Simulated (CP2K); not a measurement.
# Dichloromethane: bond lengths and angles

Dichloromethane (CH₂Cl₂), its geometry optimised with PBE in CP2K. Hydrogen atoms carry no label.

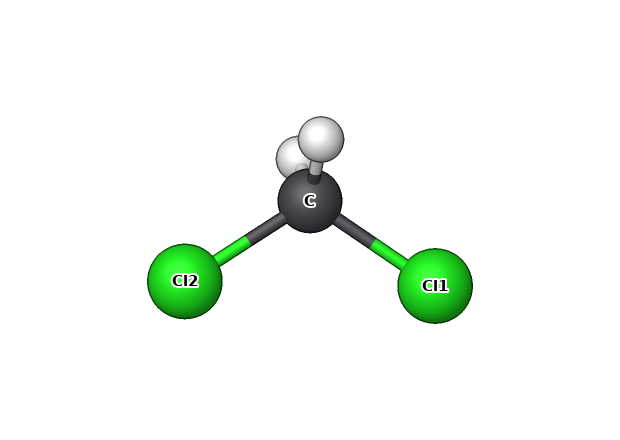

| bond | length (Å) |
| --- | --- |
| Cl1–C | 1.783 |
| C–Cl2 | 1.783 |

| angle | degrees |
| --- | --- |
| Cl1–C–Cl2 | 113.0 |

Measured cost: 24 s on 2 threads of Arm Neoverse V1, shared host (CP2K, relaxation, PBE, CH2Cl2, 5 atoms, basis TZV2P-MOLOPT).
